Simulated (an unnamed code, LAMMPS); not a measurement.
# Which site? N in place of O in amorphous ZrO2 at 4.89 g/cm^3 (84 atoms), part 2 of 3

Aim: make N in place of O at several sites of amorphous ZrO2 at 4.89 g/cm^3 (84 atoms), relax each, and compare their energies.

unnamed code; Kohn-Sham DFT, PBE, PAW (set soft_2), plane waves.

The cell: 28 Zr and 56 O. The quench rate of 50 K/ps is orders of magnitude faster than experiment. The starting topology of bonds comes from the classical model. Sampling is at Γ alone, for a cell whose shortest periodic width is 11 Å.

So far. Step 2 (Single point at the start): The r.m.s. force at the start is 0.43 eV/Å. Step 3 (Relaxation): The relaxation converged after 13 steps, 1.90 eV below its start, with a largest force component of 0.036 eV/Å.

### 4. Single point at the relaxed geometry

One more single point at the end of the walk gives the fuller output and checks the residual forces.

Contents of input.yaml:

```yaml
crystal:
  lattice:
    - [10.5436, 0.0, 0.0]
    - [0.0, 10.5436, 0.0]
    - [0.0, 0.0, 10.5436]
  atoms:
    - { symbol: Zr, position: [0.67335, 0.27612, 0.32325] }
    - { symbol: Zr, position: [0.97674, 0.69426, 0.91051] }
    - { symbol: Zr, position: [0.03455, 0.07623, 0.39479] }
    - { symbol: Zr, position: [0.73031, 0.88995, 0.31916] }
    - { symbol: Zr, position: [0.46748, 0.50642, 0.93431] }
    - { symbol: Zr, position: [0.44589, 0.55596, 0.40854] }
    [... 72 atom lines left out ...]
    - { symbol: O, position: [0.6348, 0.44923, 0.029] }
    - { symbol: O, position: [0.67824, 0.86096, 0.51099] }
    - { symbol: O, position: [0.06143, 0.57117, 0.24691] }
    - { symbol: O, position: [0.859, 0.0699, 0.91094] }
    - { symbol: O, position: [0.38317, 0.68142, 0.26522] }
    - { symbol: O, position: [0.59435, 0.57621, 0.54488] }
kpoints:
  mp_grid: { grid: [1, 1, 1] }
hamiltonian:
  xc: pbe
scf:
  occupations: { method: fermi_dirac, width: 0.025 }
output:
  forces: true
  stress: true
  populations: true
  dos:
    method: { smearing: { sigma: 0.08 } }
    de: 0.1
    projected: { site_lists: { O: [O], Zr: [Zr] } }
  eigenvalues: true
  write_density: true
  write_potential: true
  volumetric_format: npy
```

Command:

```sh
$ dft run input.yaml --threads 4 --pin off --max-ram 8192MiB --backend cpu --events-out ev --progress --plain --runs-dir out
```

Numbers of over 12 decimals in the logs are rounded to 6 here.

Log:

```text
[...]
Crystal: 84 atoms, lattice volume = 1172.106 Å³
Basis set: ecut = 420 eV, 22983 PW (Γ), exchange–correlation on 144×144×144 points (8 copies of the dense FFT grid, shifted against one another)
Bands: 420, of which v1, the nominal top of the filled ones, is band 336 counted from 1 (335 counted from 0)
Symmetry: 1 space group operations
[...]
k-points: 1
[...]
SCF iter   1: F=—  HF=-149058.430149 eV  |F-HF|=—  |Δ(HF+E_count)|=         —  Δρ=3.93e-3  dr2=1.44e-1  ethr=1.77e-3  ⟨swp⟩=5.0  Hψ=1560  notcnv=0  defer=44
[...]
SCF iter  10: F=-149058.427391 eV  HF=-149058.427391 eV  |F-HF|=8.61e-9  |Δ(HF+E_count)|=   1.24e-7  Δρ=1.24e-6  dr2=2.17e-8  ethr=1.49e-11  ⟨swp⟩=16.0  Hψ=3112  notcnv=0
SCF 1 converged in 10 iterations: F = -149058.427391 eV  dr2 = 2.17e-8
[...]
SCF converged after 10 iterations
Free energy (F): -149058.427391 eV
[...]
Internal energy: -149058.427391 eV  (E = F + TS)
E sigma→0 (E₀):  -149058.427391 eV
Fermi energy:    9.711830 eV
[...]
--- Forces (eV/Å), atoms counted from 1 ---
  atom   1  Zr    -0.00399549    -0.00595933     0.00732060
  atom   2  Zr     0.00913669     0.00092660    -0.00002156
  atom   3  Zr     0.01935219     0.01345226    -0.00210175
  atom   4  Zr    -0.01141925     0.01227270    -0.00906811
  atom   5  Zr     0.01682373     0.01041253    -0.01307548
  atom   6  Zr    -0.00339186    -0.00880961     0.00043823
  atom   7  Zr     0.01552475    -0.00254756     0.00968960
  atom   8  Zr     0.00434108    -0.00126341    -0.00069710
  atom   9  Zr    -0.00526111     0.00376597    -0.01583625
  atom  10  Zr     0.00968035    -0.00338895     0.01293476
  atom  11  Zr     0.02508406    -0.00159353    -0.02662764
  atom  12  Zr    -0.00951907     0.00552551    -0.00030897
  atom  13  Zr     0.01676059    -0.00384109     0.00410358
  atom  14  Zr    -0.00938727    -0.00211434    -0.00242986
[...]
atom  83  O      0.00155739    -0.00457038    -0.01029316
  atom  84  O     -0.00425123     0.01033868     0.00065554
  max |Σ_I F_I| component: 3.65e-5 eV/Å
--- Stress (GPa, compression-positive) ---
       -2.764608       0.056486       0.084422
        0.056486      -2.781295       2.173556
        0.084422       2.173556      -4.320632
  P = ⅓ Tr σ = -3.2888 GPa (-32.888 kbar)
--- Band table (eV) ---
[...]
--- Löwdin populations: 84 sites ---
  site symbol       q [e]
     0     Zr     10.5041
     1     Zr     10.5696
     2     Zr     10.5296
[...]
83      O      6.6668
  spilling = 0.004408 (of n_electrons = 672.000000)
```

Wall time 17 s (4 threads of AMD EPYC 7B13 (Zen 3), shared host); peak memory 1.7 GiB.

Read from the output:

| Item | Value |
| --- | --- |
| free energy | -149058.4274 eV |
| free energy per atom | -1774.5051 eV/atom |
| SCF cycles | 10 |
| pressure | -3.289 GPa |
| r.m.s. force component | 0.00858 eV/Å |
| longest force | 0.03777 eV/Å |
| Fermi energy | 9.712 eV |
| gap (highest filled to lowest empty level) | 3.615 eV |
| spilling of the projection | 0.004408 |

### 5. N on a site of O, site O63

The site has 2 bonded neighbours (Zr2) at 2.01 Å on average, by cutoffs that count no bonds between two metal atoms or like ions. The change is made in the relaxed cell and the atoms are relaxed again, with spin allowed.

Contents of input.yaml:

```yaml
crystal:
  lattice:
    - [10.5436, 0.0, 0.0]
    - [0.0, 10.5436, 0.0]
    - [0.0, 0.0, 10.5436]
  atoms:
    [... atom lines 1 to 59 left out ...]
    - { symbol: O, position: [0.24912, 0.19783, 0.63823] }
    - { symbol: O, position: [0.13861, 0.33209, 0.13319] }
    - { symbol: O, position: [0.16356, 0.80222, 0.25092] }
    - { symbol: "N", position: [0.52887, 0.67971, 0.99068], spin: 0.6 }
    - { symbol: O, position: [0.12129, 0.57121, 0.98997] }
    - { symbol: O, position: [0.90351, 0.20709, 0.29685] }
    - { symbol: O, position: [0.6854, 0.20023, 0.14603] }
    [... atom lines 67 to 84 left out ...]
magnetization:
  spin_polarized: true
kpoints:
  mp_grid: { grid: [1, 1, 1] }
hamiltonian:
  xc: pbe
scf:
  occupations: { method: fermi_dirac, width: 0.025 }
  lower_state_search: "off"
output:
  forces: true
  eigenvalues: true
relax:
  f_tol: 0.05
  max_steps: 90
```

Log:

```text
[...]
Crystal: 84 atoms, lattice volume = 1172.106 Å³
Basis set: ecut = 420 eV, 22983 PW (Γ), exchange–correlation on 144×144×144 points (8 copies of the dense FFT grid, shifted against one another)
Bands: 421, of which v1, the nominal top of the filled ones, is band 336 counted from 1 (335 counted from 0)
Symmetry: 1 space group operations
[...]
k-points: 1
[...]
Starting moments: Σ|m| = 1.8 μB on 3 of 84 sites
[...]
SCF iter   1: F=—  HF=-148883.316878 eV  |F-HF|=—  |Δ(HF+E_count)|=         —  Δρ=3.31e-2 (↑2.84e-2 ↓3.31e-2)  dr2=6.47e1  dr2_m=4.00e-1  M=0.010 μB ∫|m|=0.290 μB  β_m=0.30  ethr=3.10e-3  ⟨swp⟩=5.0  Hψ=3103  notcnv=0  defer=87
[...]
spin=Collinear: Kerker preconditioning applied to the charge; magnetization (m = ρ↑ − ρ↓) channel mixes plain (no charge-response kernel on spin).
SCF iter   2: F=—  HF=-148877.454123 eV  |F-HF|=—  |Δ(HF+E_count)|=    5.86e0  Δρ=2.30e-2 (↑2.03e-2 ↓2.30e-2)  dr2=3.59e1  dr2_m=1.97e-1  M=0.013 μB ∫|m|=0.222 μB  β_m=0.30  ethr=3.10e-3  ⟨swp⟩=2.0  Hψ=1323  notcnv=0  defer=149
[...]
spin=Collinear: Resta preconditioning applied to the charge; magnetization (m = ρ↑ − ρ↓) channel mixes plain (no charge-response kernel on spin).
SCF iter   3: F=—  HF=-148873.229040 eV  |F-HF|=—  |Δ(HF+E_count)|=    4.23e0  Δρ=1.60e-2 (↑1.26e-2 ↓1.60e-2)  dr2=1.03e1  dr2_m=1.98e-1  M=0.984 μB ∫|m|=1.043 μB  β_m=0.30  ethr=3.10e-3  ⟨swp⟩=2.5  Hψ=1674  notcnv=0  defer=156
SCF iter   4: F=—  HF=-148872.046107 eV  |F-HF|=—  |Δ(HF+E_count)|=    1.18e0  Δρ=9.98e-3 (↑7.44e-3 ↓9.98e-3)  dr2=3.79e0  dr2_m=1.49e-1  M=1.000 μB ∫|m|=1.042 μB  β_m=0.30  ethr=1.54e-3  ⟨swp⟩=2.0  Hψ=1322  notcnv=0  defer=156
[...]
SCF iter   9: F=—  HF=-148871.977623 eV  |F-HF|=—  |Δ(HF+E_count)|=   2.11e-2  Δρ=1.21e-3 (↑1.21e-3 ↓1.15e-3)  dr2=2.95e-3  dr2_m=1.44e-2  M=1.000 μB ∫|m|=1.086 μB  β_m=0.30  ethr=2.16e-6  ⟨swp⟩=2.0  Hψ=1030  notcnv=0  defer=156
[...]
spin-set hold released at iteration 9 (site moments contracting): the magnetisation degrees of freedom join the quasi-Newton model from the next iteration; the mixer history was flushed
SCF iter  10: F=—  HF=-148871.985223 eV  |F-HF|=—  |Δ(HF+E_count)|=   7.60e-3  Δρ=9.34e-4 (↑9.34e-4 ↓8.83e-4)  dr2=1.85e-3  dr2_m=8.51e-3  M=1.000 μB ∫|m|=1.094 μB  β_m=0.65  ethr=4.40e-7  ⟨swp⟩=2.0  Hψ=1102  notcnv=0  defer=156
[...]
SCF iter  14: F=-148871.997959 eV  HF=-148871.997967 eV  |F-HF|=7.22e-6  |Δ(HF+E_count)|=   3.38e-5  Δρ=1.86e-5 (↑1.86e-5 ↓1.85e-5)  dr2=1.62e-5  dr2_m=5.10e-8  M=1.000 μB ∫|m|=1.124 μB  ethr=4.81e-9  ⟨swp⟩=13.0  Hψ=3680  notcnv=0
SCF 1 converged in 14 iterations: F = -148871.997959 eV  dr2 = 1.62e-5
[...]
relax step   1: F+E_penalty+E_count = -148871.99795934 eV  Δ(F+E_penalty+E_count) = +0.000e0 eV  max|allowed force component| = 1.556e0 eV/Å  Δτ_max = 0.0000 Å  (14 SCF iters, dr2 threshold 6.25e-5 eV, accepted)
[... from here on, the SCF cycles and remarks between the steps are left out ...]
relax step   2: F+E_penalty+E_count = -148872.23664095 eV  Δ(F+E_penalty+E_count) = -2.387e-1 eV  max|allowed force component| = 5.050e-1 eV/Å  Δτ_max = 0.1101 Å  (6 SCF iters, dr2 threshold 1.00e-4 eV, accepted)
relax step   3: F+E_penalty+E_count = -148872.29966649 eV  Δ(F+E_penalty+E_count) = -6.303e-2 eV  max|allowed force component| = 2.577e-1 eV/Å  Δτ_max = 0.0822 Å  (7 SCF iters, dr2 threshold 1.59e-5 eV, accepted)
relax step   4: F+E_penalty+E_count = -148872.32313982 eV  Δ(F+E_penalty+E_count) = -2.347e-2 eV  max|allowed force component| = 1.571e-1 eV/Å  Δτ_max = 0.0422 Å  (6 SCF iters, dr2 threshold 7.00e-6 eV, accepted)
relax step   5: F+E_penalty+E_count = -148872.33932186 eV  Δ(F+E_penalty+E_count) = -1.618e-2 eV  max|allowed force component| = 1.214e-1 eV/Å  Δτ_max = 0.0607 Å  (7 SCF iters, dr2 threshold 6.43e-6 eV, accepted)
relax step   6: F+E_penalty+E_count = -148872.34966269 eV  Δ(F+E_penalty+E_count) = -1.034e-2 eV  max|allowed force component| = 8.457e-2 eV/Å  Δτ_max = 0.0500 Å  (6 SCF iters, dr2 threshold 5.48e-6 eV, accepted)
relax step   7: F+E_penalty+E_count = -148872.35414727 eV  Δ(F+E_penalty+E_count) = -4.485e-3 eV  max|allowed force component| = 7.469e-2 eV/Å  Δτ_max = 0.0183 Å  (7 SCF iters, dr2 threshold 3.47e-6 eV, accepted)
relax step   8: F+E_penalty+E_count = -148872.35781401 eV  Δ(F+E_penalty+E_count) = -3.667e-3 eV  max|allowed force component| = 1.682e-1 eV/Å  Δτ_max = 0.1145 Å  (9 SCF iters, dr2 threshold 2.71e-6 eV, accepted)
relax step   9: F+E_penalty+E_count = -148872.37055384 eV  Δ(F+E_penalty+E_count) = -1.274e-2 eV  max|allowed force component| = 6.694e-2 eV/Å  Δτ_max = 0.0184 Å  (6 SCF iters, dr2 threshold 2.21e-5 eV, accepted)
relax step  10: F+E_penalty+E_count = -148872.36923116 eV  Δ(F+E_penalty+E_count) = +1.323e-3 eV  max|allowed force component| = 1.902e-1 eV/Å  Δτ_max = 0.0834 Å  (11 SCF iters, rejected (line search))
relax step  11: F+E_penalty+E_count = -148872.38032011 eV  Δ(F+E_penalty+E_count) = -9.766e-3 eV  max|allowed force component| = 3.915e-2 eV/Å  Δτ_max = 0.0407 Å  (10 SCF iters, accepted)
relax step  12: F+E_penalty+E_count = -148872.37919524 eV  Δ(F+E_penalty+E_count) = +1.125e-3 eV  max|allowed force component| = 1.008e-1 eV/Å  Δτ_max = 0.0975 Å  (10 SCF iters, rejected (line search))
relax step  13: F+E_penalty+E_count = -148872.38629329 eV  Δ(F+E_penalty+E_count) = -5.973e-3 eV  max|allowed force component| = 5.443e-2 eV/Å  Δτ_max = 0.0476 Å  (10 SCF iters, accepted)
relax step  14: F+E_penalty+E_count = -148872.38708561 eV  Δ(F+E_penalty+E_count) = -7.923e-4 eV  max|allowed force component| = 7.199e-2 eV/Å  Δτ_max = 0.0437 Å  (10 SCF iters, accepted)
relax step  15: F+E_penalty+E_count = -148872.39428262 eV  Δ(F+E_penalty+E_count) = -7.197e-3 eV  max|allowed force component| = 8.601e-2 eV/Å  Δτ_max = 0.0750 Å  (7 SCF iters, dr2 threshold 5.18e-6 eV, accepted)
relax step  16: F+E_penalty+E_count = -148872.39803938 eV  Δ(F+E_penalty+E_count) = -3.757e-3 eV  max|allowed force component| = 6.539e-2 eV/Å  Δτ_max = 0.0367 Å  (6 SCF iters, dr2 threshold 7.40e-6 eV, accepted)
relax step  17: F+E_penalty+E_count = -148872.39086403 eV  Δ(F+E_penalty+E_count) = +7.175e-3 eV  max|allowed force component| = 1.268e-1 eV/Å  Δτ_max = 0.1522 Å  (11 SCF iters, rejected (line search))
relax step  18: F+E_penalty+E_count = -148872.40398488 eV  Δ(F+E_penalty+E_count) = -5.945e-3 eV  max|allowed force component| = 4.387e-2 eV/Å  Δτ_max = 0.0742 Å  (10 SCF iters, accepted)
relax step  19: F+E_penalty+E_count = -148872.40338753 eV  Δ(F+E_penalty+E_count) = +5.973e-4 eV  max|allowed force component| = 7.004e-2 eV/Å  Δτ_max = 0.0646 Å  (10 SCF iters, rejected (line search))
relax step  20: F+E_penalty+E_count = -148872.40518902 eV  Δ(F+E_penalty+E_count) = -1.204e-3 eV  max|allowed force component| = 3.755e-2 eV/Å  Δτ_max = 0.0282 Å  (9 SCF iters, accepted)
SCF converged after 9 iterations
Magnetization: 1.0000 μB (336.0000 up, 335.0000 down)
Absolute magnetization: 1.1331 μB (∫|ρ↑−ρ↓|, with the PAW one-centre terms)
[...]
Per-site moments (μB) at R_I (Å): [(-8.726227550577822e-5, 0.840551), (-7.037545605387693e-6, 0.797530), (-8.886625034114183e-6, 0.811449), (3.65725791361932e-5, 0.852195), (-0.00334012, 0.843106), [...]
Free energy (F): -148872.405189 eV
[...]
Internal energy: -148872.405189 eV  (E = F + TS)
E sigma→0 (E₀):  -148872.405189 eV
Fermi energy:    8.896319 eV
[...]
Σ components = -148872.405189   (vs F -148872.405189, Δ=0.00e0)
--- Forces (eV/Å), atoms counted from 1 ---
  atom   1  Zr     0.00377097    -0.00955655    -0.00208488
  atom   2  Zr     0.00493393     0.00777671     0.01130871
  atom   3  Zr     0.00351283     0.00984429     0.00031704
  atom   4  Zr    -0.01441279     0.00934677    -0.00624245
[...]
atom  84  O      0.00115340    -0.00252788     0.00211429
  max |Σ_I F_I| component: 2.16e-5 eV/Å
--- Band table (eV) ---
[...]
--- Relaxed structure (20 steps of the walk, 16 accepted, 0 SCFs on fresh bases) ---
  F+E_penalty+E_count = -148872.40518902 eV   max|allowed force component| = 3.755e-2 eV/Å
  atoms:
    - { symbol: Zr, position: [0.673703, 0.284590, 0.317168] }
    - { symbol: Zr, position: [0.977069, 0.693036, 0.909580] }
    - { symbol: Zr, position: [0.037879, 0.076444, 0.391299] }
    - { symbol: Zr, position: [0.729197, 0.892610, 0.314401] }
[...]
- { symbol: O, position: [0.599463, 0.578677, 0.539798] }
```

Wall time 8 min (4 threads); peak memory 2.8 GiB.

The relaxation converged after 20 steps, 0.407 eV below its start, with a largest force component of 0.038 eV/Å.

The surroundings of the N atom, after relaxation, nearest first, numbered as they follow in the input and with coordinates relative to it.

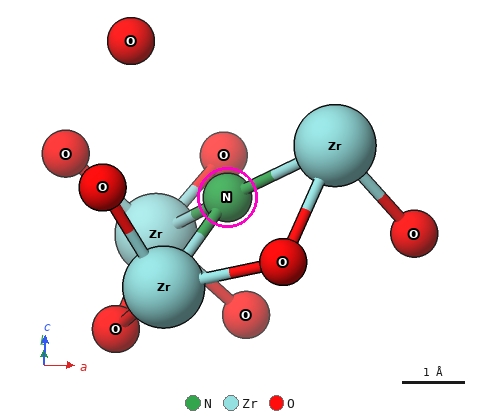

The atoms of the table, within 3.2 Å (arrows a, b, c point along x, y, z); some may hide others; the central atom is ringed.

| atom | x | y | z | distance (Å) | bonds | moment (μB) |
| --- | --- | --- | --- | --- | --- | --- |
| N63 | 0.00 | 0.00 | 0.00 | 0.00 | 3 | 0.65 |
| Zr23 | -1.08 | 1.38 | -1.29 | 2.18 | 6 | 0.00 |
| Zr5 | -0.97 | -1.92 | -0.84 | 2.31 | 6 | 0.00 |
| Zr7 | 1.66 | -1.01 | 1.44 | 2.41 | 6 | 0.00 |
| O79 | 0.92 | -2.44 | -0.06 | 2.61 | 3 | 0.03 |
| O50 | -1.67 | -0.49 | -2.21 | 2.81 | 3 | 0.01 |
| O30 | -2.63 | 1.24 | 0.08 | 2.91 | 3 | 0.04 |
| O53 | -2.07 | -2.03 | 0.88 | 3.03 | 3 | 0.01 |
| O83 | -1.72 | 0.16 | 2.57 | 3.10 | 3 | 0.01 |
| O31 | 0.46 | 1.57 | -2.68 | 3.15 | 3 | 0.02 |
| O73 | 3.04 | -0.81 | -0.10 | 3.15 | 3 | 0.02 |
| O33 | -0.04 | 3.17 | -0.58 | 3.22 | 3 | 0.00 |

The column of bonds counts only the pairs O-Zr within 2.98 Å, Zr-N within 2.88 Å; other neighbours, such as metal atoms beside each other in a compound, aren't counted, and periodic images can show an atom twice.

The largest move is 0.41 Å, by N63.

### 6. N on a site of O, site O49

The site has 4 bonded neighbours (Zr4) at 2.37 Å on average. 

Input and log are left out; they have the form of those shown for this kind of step.

It took 4.6 min on 4 threads of AMD EPYC 7B13 (Zen 3), shared host; peak memory 2.8 GiB; 18 min of CPU time.

The relaxation converged after 11 steps, 0.299 eV below its start, with a largest force component of 0.029 eV/Å.

A closer look about the N atom, after relaxation: 10 atoms, nearest first, numbered in the order of the input, with positions taken from that point.

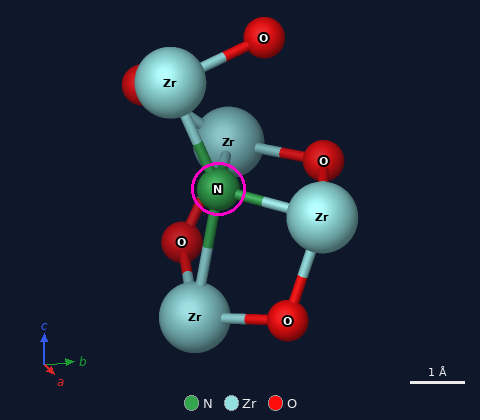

The atoms of the table, within 3.0 Å (arrows a, b, c point along x, y, z); some may hide others; the central atom is ringed.

| atom | x | y | z | distance (Å) | bonds | moment (μB) |
| --- | --- | --- | --- | --- | --- | --- |
| N49 | 0.00 | 0.00 | 0.00 | 0.00 | 4 | 0.55 |
| Zr25 | 1.44 | 1.63 | -0.28 | 2.19 | 6 | 0.00 |
| O66 | -0.57 | 2.21 | 0.24 | 2.30 | 3 | 0.19 |
| Zr4 | -0.15 | -0.90 | 2.11 | 2.30 | 6 | 0.00 |
| Zr26 | -2.25 | 0.82 | 0.24 | 2.41 | 7 | 0.00 |
| Zr13 | -0.27 | -0.39 | -2.54 | 2.58 | 6 | 0.00 |
| O33 | -2.25 | -0.09 | -1.64 | 2.78 | 3 | 0.00 |
| O42 | -2.17 | -0.88 | 1.51 | 2.79 | 3 | 0.00 |
| O82 | 1.33 | 0.98 | -2.27 | 2.81 | 3 | 0.01 |
| O39 | -0.59 | 1.06 | 2.72 | 2.98 | 3 | 0.00 |

The column of bonds counts only the pairs O-Zr within 2.82 Å, Zr-N within 2.98 Å; other neighbours, such as metal atoms beside each other in a compound, aren't counted, and periodic images can show an atom twice.

The largest move is 0.15 Å, by O66.

### 7. N on a site of O, site O46

The site has 3 bonded neighbours (Zr3) at 2.16 Å on average. 

Input and log are left out; they have the form of those shown for this kind of step.

It took 3.7 min on 4 threads of AMD EPYC 7B13 (Zen 3), shared host; peak memory 2.8 GiB.

The relaxation converged after 9 steps, 0.123 eV below its start, with a largest force component of 0.044 eV/Å.

(Part 2 of 3 ends here.)

[Logs are printed without paths, hosts, clocks, repeated set-up lines and the standing remarks that a program may print on its own settings, such as how far it seeks lower states.]

[Hosts, paths, dates, database ids (printed as entryN), source tags and the programs' standing remarks are cut or masked in the printed files.]
